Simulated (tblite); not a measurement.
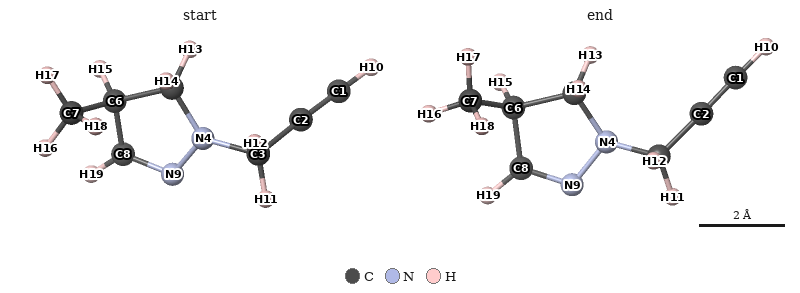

The structure of C₇H₁₀N₂ before (left) and after (right) a relaxation, at one scale.

A ball-and-stick model, seen at a tilt.

These are results of tblite, GFN2-xTB geometry optimisation, gas phase, not measurements. 

### What changed between the two?

After 146 geometry steps the energy has fallen by 66.3 kJ/mol. The atom that moves furthest after the best rigid fit is an H atom (0.91 Å). Largest moves by element: H 0.91 Å, C 0.52 Å, N 0.42 Å. Among the contacts that change: C–C 1.459 → 1.514 Å, C–C 1.239 → 1.196 Å, N–N 1.388 → 1.347 Å, C–N 1.426 → 1.464 Å. Bond angles that change, for instance: N–C–H 103.4° → 111.8°, C–N–C 127.7° → 119.5°, C–C–C 106.1° → 113.0°. Among other motions, torsion angles change about C–C by about 30°. The run took 0.79 s on 1 thread of Arm Neoverse V2 (shared host).
